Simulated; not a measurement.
# Simulated STM of Ni(322), part 3 of 3

Wanted: filled- and empty-state images of Ni(322).

Plane-wave DFT, PBEsol, built-in PAW (the session's first sound run).

So far, work function, upper face (eV): step 2 (relaxing the slab) 5.00; step 3 (images and spectra) 4.99.

## 4. The same run with other settings

Level of this step: plane-wave DFT, PBEsol, built-in PAW; Tersoff-Hamann images.

A run with a changed input: it repeats the earlier run that gave the images with kpoints.mp_grid.grid from [24, 6, 1] to [6, 2, 1]; its output block differs too.

Input file input.yaml:

```yaml
crystal:
  lattice:
    - [2.48901587, 0.0, 0.0]
    - [0.0, 10.26247533, 0.0]
    - [0.0, 0.0, 25.9641167013]
  atoms:
    - { symbol: Ni, position: [0.5, 0.38235294, 0.3273748958], spin: 0.7 }
    - { symbol: Ni, position: [0.0, 0.17647059, 0.3438153819], spin: 0.7 }
    - { symbol: Ni, position: [0.5, 0.97058824, 0.360255868], spin: 0.7 }
    - { symbol: Ni, position: [0.0, 0.76470588, 0.3766963542], spin: 0.7 }
    - { symbol: Ni, position: [0.5, 0.55882353, 0.3931368403], spin: 0.7 }
    - { symbol: Ni, position: [0.0, 0.35294118, 0.4095773264], spin: 0.7 }
    - { symbol: Ni, position: [0.5, 0.14705882, 0.4260178125], spin: 0.7 }
    - { symbol: Ni, position: [0.0, 0.9407855809, 0.4402161818], spin: 0.7 }
    - { symbol: Ni, position: [0.5, 0.7354535257, 0.4563813448], spin: 0.7 }
    - { symbol: Ni, position: [0.0, 0.5302517302, 0.4727829568], spin: 0.7 }
    - { symbol: Ni, position: [0.5, 0.3245412725, 0.4889795799], spin: 0.7 }
    - { symbol: Ni, position: [0.0, 0.1182844832, 0.5047935242], spin: 0.7 }
    - { symbol: Ni, position: [0.5, 0.9127631364, 0.5213528659], spin: 0.7 }
    - { symbol: Ni, position: [0.0, 0.7088785934, 0.5368135765], spin: 0.7 }
    - { symbol: Ni, position: [0.5, 0.5029350652, 0.5526630186], spin: 0.7 }
    - { symbol: Ni, position: [0.0, 0.296685765, 0.5684097633], spin: 0.7 }
    - { symbol: Ni, position: [0.5, 0.0889518142, 0.583999573], spin: 0.7 }
    - { symbol: Ni, position: [0.0, 0.884277877, 0.6031118214], spin: 0.7 }
    - { symbol: Ni, position: [0.5, 0.6791453785, 0.6158486489], spin: 0.7 }
    - { symbol: Ni, position: [0.0, 0.4747139289, 0.6315110934], spin: 0.7 }
    - { symbol: Ni, position: [0.5, 0.2724184782, 0.6472345941], spin: 0.7 }
    - { symbol: Ni, position: [0.0, 0.0744305638, 0.6606049298], spin: 0.7 }
magnetization:
  spin_polarized: true
kpoints:
  mp_grid: { grid: [6, 2, 1] }
hamiltonian:
  xc: pbesol
scf:
  occupations: { method: fermi_dirac, width: 0.05 }
  convergence: { dr2_threshold: 1.0e-09 }
  n_extra_bands: 41
efield:
  axis: 3
  dipole_correction: true
  ramp_position: 0.97
  ramp_width: 0.06
output:
  band_densities: [{ e_range: [-1.0, 0] }, { e_range: [0, 1.0] }]
  write_potential: true
  write_density: true
  volumetric_format: npy
```

Started as:

```
$ dft run input.yaml --threads 4 --pin off --max-ram 12288MiB --backend cpu --events-out ev --progress --plain --runs-dir out
```

Numbers of over 12 decimals in the logs are rounded to 6 here.

What it wrote:

```text
[...]
Crystal: 22 atoms, lattice volume = 663.213 Å³
Basis set: ecut = 420 eV, 12917 PW (Γ)
Bands: 239, of which v1, the nominal top of the filled ones, is band 198 counted from 1 (197 counted from 0)
Symmetry: 2 space group operations
k-points: 8 of 12
[...]
Starting moments: Σ|m| = 15.4 μB on 22 of 22 sites
[...]
SCF iter   1: F=—  HF=-127683.062505 eV  |F-HF|=—  |Δ(HF+E_count)|=         —  Δρ=4.28e-2 (↑1.61e-2 ↓4.28e-2)  dr2=2.14e1  dr2_m=3.16e0  M=17.627 μB ∫|m|=18.656 μB  β_m=1.00  ethr=3.10e-3  p=-0.000 e·Å  D=-1.16e-7 V/Å  ΔV_dip=0.00 eV  dr2_dipole=1.25e-2  V_vac-E_F(+/−)=7.22/7.22 eV  ⟨swp⟩=8.6  Hψ=18103  notcnv=0  defer=211
[...]
SCF iter  20: F=-127701.243933 eV  HF=-127701.243933 eV  |F-HF|=9.60e-10  |Δ(HF+E_count)|=  1.60e-10  Δρ=1.96e-7 (↑1.02e-7 ↓1.96e-7)  dr2=5.54e-10  dr2_m=2.51e-11  M=14.817 μB ∫|m|=16.952 μB  ethr=1.00e-12  p=-0.007 e·Å  D=-1.79e-3 V/Å  ΔV_dip=0.05 eV  dr2_dipole=6.69e-11  V_vac-E_F(+/−)=5.02/4.97 eV  ⟨swp⟩=13.4  Hψ=15883  notcnv=0
SCF 1 converged in 20 iterations: F = -127701.243933 eV  dr2 = 5.54e-10
[...]
SCF converged after 20 iterations
Magnetization: 14.8169 μB (205.4084 up, 190.5916 down)
Absolute magnetization: 16.9693 μB (∫|ρ↑−ρ↓|, with the PAW one-centre terms)
[...]
Per-site moments (μB) at R_I (Å): [(0.795381, 1.026719), (0.766859, 1.026719), (0.728530, 1.006410), (0.709747, 1.003611), (0.701965, 1.002906), (0.705667, 1.000598), (0.714635, 0.995094), (0.714434, 1.006410), (0.677544, 1.003611), (0.683844, 1.002906), (0.693280, 1.000578), (0.687412, 0.995094), (0.685231, 1.003237), (0.676489, 0.997954), (0.709636, 0.995467), (0.718224, 0.993386), (0.702703, 0.969778), (0.695674, 1.013478), (0.704946, 0.997954), (0.718824, 0.995467), (0.757752, 0.993235), (0.776984, 0.969778)]
Free energy (F): -127701.243933 eV
[...]
Internal energy: -127700.936637 eV  (E = F + TS)
E sigma→0 (E₀):  -127701.090285 eV
Entropy (-TS):   -0.307295 eV (-13.968 meV/atom)
Fermi energy:    3.345169 eV
Dipole field:    D = -0.001788 V/Å  (p = -0.006554 e·Å, saw-weighted, corrected)
Work function:   Φ+ = 5.0163 eV   Φ− = 4.9699 eV
[...]
--- Band table (eV; the first three rows and the last of 16) ---
  k-point 0 ↑: bands = [... 194 lower, 2.5754, 2.6007, 2.6468, 2.6557, 2.6956, 2.7080, 2.7390, 2.7614, ... 37 higher]
  k-point 1 ↑: bands = [... 194 lower, 2.5876, 2.6165, 2.6358, 2.6502, 2.6527, 2.6571, 2.6695, 2.6951, ... 37 higher]
  k-point 2 ↑: bands = [... 194 lower, 2.5119, 2.5277, 2.5609, 2.6266, 2.6724, 2.6839, 2.6990, 2.7055, ... 37 higher]
  k-point 7 ↓: bands = [... 194 lower, 3.7006, 3.7024, 3.7921, 3.8063, 4.6249, 4.6286, 4.6638, 4.6641, ... 37 higher]
--- Band densities, each state counted as filled ---
  window                                       electrons  max residual (eV)  cut levels
  e_range: [-1, 0]                 23.250000 + 30.000000             2.3e-6           0
  e_range: [0, 1]                   3.750000 + 15.500000             4.2e-4           0
```

It took 3.5 min on 4 threads of Arm Neoverse V2, shared host; peak memory 4.4 GiB.

```
                                                   quantity   this run  earlier run  difference
                             work function, upper face (eV)      5.016        4.995       0.022
                             work function, lower face (eV)      4.970        4.949       0.021
                              dipole along the normal (e·Å)  -0.006554    -0.006485     -6.9e-5
                                          total moment (μB)      14.82        14.72       0.097
                               decay constant at -1 V (Å⁻¹)      1.250        1.254     -0.0040
               corrugation at -1 V, setpoint from 3.5 Å (Å)      1.099        1.088       0.011
corrugation at -1 V, setpoint from 3.5 Å, polarised tip (Å)      1.137        1.099       0.038
                               decay constant at +1 V (Å⁻¹)      1.132        1.122      0.0099
               corrugation at +1 V, setpoint from 3.5 Å (Å)      1.137        1.155      -0.018
```

What moves beyond 0.01 in its unit (for the dipole 0.5 % and 5e-5 e·Å, for corrugations under 0.1 Å a tenth of their size): total moment (+0.0966 μB), corrugation at -1 V, setpoint from 3.5 Å, polarised tip (+0.0379 Å), work function, upper face (+0.0218 eV), work function, lower face (+0.0213 eV) and corrugation at +1 V, setpoint from 3.5 Å (-0.0185 Å), among others.

The change shows in the results, which are not taken further.

## 5. The same run with other settings: kpoints.mp_grid.grid = [30, 8, 1]

Another changed input: it repeats the earlier run that gave the images with kpoints.mp_grid.grid from [24, 6, 1] to [30, 8, 1]; its output block differs too.

Edit input.yaml of step 4 so:

```diff
@@ -31,3 +31,3 @@
 kpoints:
-  mp_grid: { grid: [6, 2, 1] }
+  mp_grid: { grid: [30, 8, 1] }
 hamiltonian:
```

What it wrote:

```text
[...]
Crystal: 22 atoms, lattice volume = 663.213 Å³
Basis set: ecut = 420 eV, 12917 PW (Γ)
Bands: 239, of which v1, the nominal top of the filled ones, is band 198 counted from 1 (197 counted from 0)
Symmetry: 2 space group operations
k-points: 80 of 240 (time reversal used)
[...]
Starting moments: Σ|m| = 15.4 μB on 22 of 22 sites
[...]
SCF iter   1: F=—  HF=-127683.103222 eV  |F-HF|=—  |Δ(HF+E_count)|=         —  Δρ=4.69e-2 (↑1.70e-2 ↓4.69e-2)  dr2=2.14e1  dr2_m=4.43e0  M=18.837 μB ∫|m|=19.736 μB  β_m=1.00  ethr=3.10e-3  p=-0.000 e·Å  D=-1.16e-7 V/Å  ΔV_dip=0.00 eV  dr2_dipole=1.47e-2  V_vac-E_F(+/−)=7.20/7.20 eV  ⟨swp⟩=17.1  Hψ=210246  notcnv=0  defer=2733
[...]
SCF iter  21: F=-127701.124858 eV  HF=-127701.124858 eV  |F-HF|=2.76e-10  |Δ(HF+E_count)|=  1.31e-10  Δρ=6.04e-8 (↑2.35e-8 ↓6.04e-8)  dr2=1.11e-10  dr2_m=3.81e-12  M=14.718 μB ∫|m|=16.712 μB  ethr=1.00e-12  p=-0.006 e·Å  D=-1.77e-3 V/Å  ΔV_dip=0.05 eV  dr2_dipole=3.46e-11  V_vac-E_F(+/−)=4.99/4.95 eV  ⟨swp⟩=26.4  Hψ=157545  notcnv=0
SCF 1 converged in 21 iterations: F = -127701.124858 eV  dr2 = 1.11e-10
[...]
SCF converged after 21 iterations
[...]
Magnetization: 14.7177 μB (205.3589 up, 190.6411 down)
Absolute magnetization: 16.7287 μB (∫|ρ↑−ρ↓|, with the PAW one-centre terms)
[...]
Per-site moments (μB) at R_I (Å): [(0.761744, 1.026719), (0.733259, 1.026719), (0.722748, 1.006410), (0.720219, 1.003611), (0.700090, 1.002906), (0.686572, 1.000598), (0.694331, 0.995094), (0.721540, 1.006410), (0.694767, 1.003611), (0.691776, 1.002906), (0.677026, 1.000578), (0.674742, 0.995094), (0.695740, 1.003237), (0.695391, 0.997954), (0.714952, 0.995467), (0.697145, 0.993386), (0.687438, 0.969778), (0.695679, 1.013478), (0.715535, 0.997954), (0.714280, 0.995467), (0.727182, 0.993235), (0.751566, 0.969778)]
Free energy (F): -127701.124858 eV
[...]
Internal energy: -127700.804868 eV  (E = F + TS)
E sigma→0 (E₀):  -127700.964863 eV
Entropy (-TS):   -0.319990 eV (-14.545 meV/atom)
Fermi energy:    3.361931 eV
Dipole field:    D = -0.001768 V/Å  (p = -0.006481 e·Å, saw-weighted, corrected)
Work function:   Φ+ = 4.9949 eV   Φ− = 4.9490 eV
[...]
--- Band table (eV; the first three rows and the last of 160) ---
  k-point 0 ↑: bands = [... 194 lower, 2.6043, 2.6358, 2.6547, 2.6749, 2.7028, 2.7212, 2.7482, 2.7628, ... 37 higher]
  k-point 1 ↑: bands = [... 194 lower, 2.5688, 2.5970, 2.6390, 2.6704, 2.7259, 2.7320, 2.7463, 2.7622, ... 37 higher]
  k-point 2 ↑: bands = [... 194 lower, 2.5796, 2.6141, 2.6441, 2.6656, 2.6717, 2.7308, 2.7338, 2.7483, ... 37 higher]
  k-point 79 ↓: bands = [... 194 lower, 3.7035, 3.7071, 3.7951, 3.8070, 4.6321, 4.6359, 4.6700, 4.6706, ... 37 higher]
--- Band densities, each state counted as filled ---
  window                                       electrons  max residual (eV)  cut levels
  e_range: [-1, 0]                 23.454167 + 29.525000             2.8e-6           0
  e_range: [0, 1]                   3.704167 + 16.558333             5.0e-4           0
```

Elapsed: 53 min, on 4 threads; peak memory 9.6 GiB; 3.3 h of CPU time.

Numbers from this step:

```
energy at zero smearing        : -127700.9649 eV
dipole along the normal        : -0.006481 e·Å
decay constant at +1 V         : 1.124 Å⁻¹
step between the vacuum levels : 0.04592 eV
```

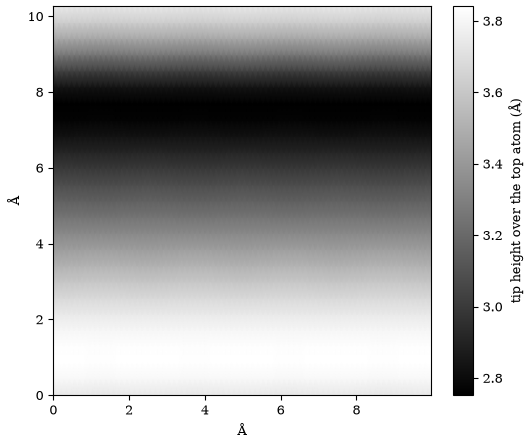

Tip height over the top atom over a1 and a2. Constant current at the density 3.587e-05 e/Å^3, sample bias -1 V. The cell is repeated, with its origin at the lower left corner.

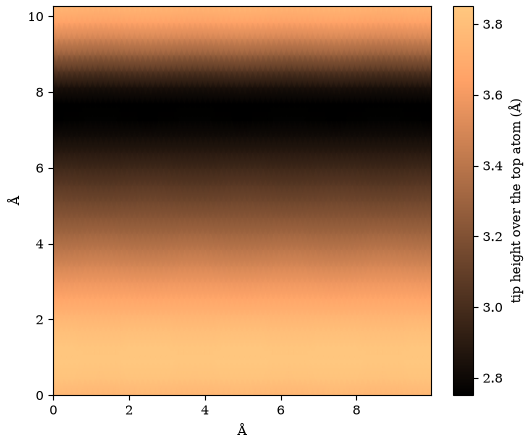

Tip height over the top atom over a1 and a2. Constant current at the density 3.214e-05 e/Å^3, sample bias -1 V, tip polarisation 0.4 along the up spin. The cell is repeated, with its origin at the lower left corner.

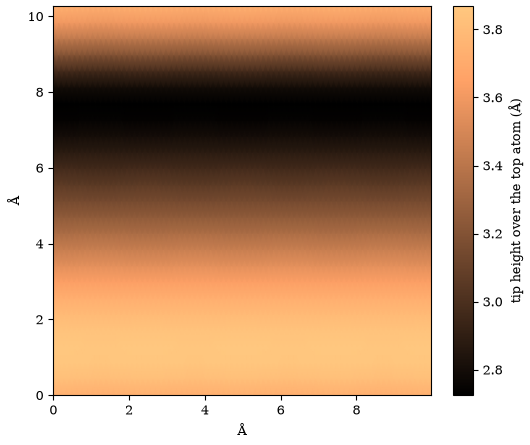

Tip height over the top atom over a1 and a2. Constant current at the density 5.916e-05 e/Å^3, sample bias +1 V. The cell is repeated, with its origin at the lower left corner.

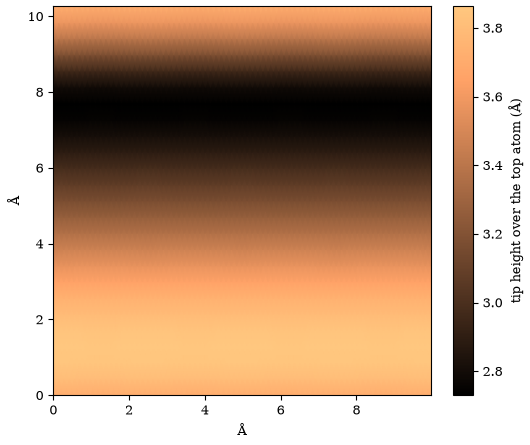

Tip height over the top atom over a1 and a2. Constant current at the density 5.879e-05 e/Å^3, sample bias +1 V, tip polarisation 0.4 along the up spin. The cell is repeated, with its origin at the lower left corner.

```
                                                   quantity   this run  earlier run  difference
                             work function, upper face (eV)      4.995        4.995      3.7e-4
                             work function, lower face (eV)      4.949        4.949      4.0e-4
                              dipole along the normal (e·Å)  -0.006481    -0.006485      4.3e-6
                                          total moment (μB)      14.72        14.72     -0.0025
                               decay constant at -1 V (Å⁻¹)      1.254        1.254      1.0e-4
               corrugation at -1 V, setpoint from 3.5 Å (Å)      1.096        1.088      0.0074
corrugation at -1 V, setpoint from 3.5 Å, polarised tip (Å)      1.108        1.099      0.0089
                               decay constant at +1 V (Å⁻¹)      1.124        1.122      0.0023
               corrugation at +1 V, setpoint from 3.5 Å (Å)      1.147        1.155     -0.0081
```

Nothing in the table moves by 0.01 in its unit (for the dipole 0.5 % and 5e-5 e·Å). The run took 21 SCF cycles against 19.

## 6. Outcome

```
work function                                                         : 4.99 eV
filled states, sample bias -0.3 V, setpoint the mean density at 3.5 Å : corrugation 1.2 Å, highest over Ni
filled states, sample bias -1 V, setpoint the mean density at 3.5 Å   : corrugation 1.1 Å, highest over Ni
filled states, sample bias -2 V, setpoint the mean density at 3.5 Å   : corrugation 0.99 Å, highest over Ni
empty states, sample bias +0.3 V, setpoint the mean density at 3.5 Å  : corrugation 1.3 Å, highest over Ni
empty states, sample bias +1 V, setpoint the mean density at 3.5 Å    : corrugation 1.2 Å, highest over Ni
empty states, sample bias +2 V, setpoint the mean density at 3.5 Å    : corrugation 1.2 Å, highest over Ni
```

What this shows: The bright spots lie over Ni in the filled states and over Ni in the empty states, with corrugations from 0.99 to 1.3 Å. Between 3 and 5 Å the density falls as exp(−2κz) with κ from 1.03 to 1.29 Å⁻¹, so the current drops by a factor of 7.9 to 13 per ångström. A spin-polarised tip changes the corrugation; over all biases run the largest change is from 1.2 to 1.1 Å. On this stepped face the corrugation is mostly the profile of the step. The Tersoff-Hamann model takes an s-wave tip and leaves out forces between tip and sample. The in-plane cell was held at the value typed in, not relaxed. The magnetic order is the one reached from the typed start; other orders were not compared.

[Logs are printed without paths, hosts, clocks, repeated set-up lines and the standing remarks that a program may print on its own settings, such as how far it seeks lower states.]

[Hosts, paths, dates, database ids (printed as entryN), source tags and the programs' standing remarks are cut or masked in the printed files.]
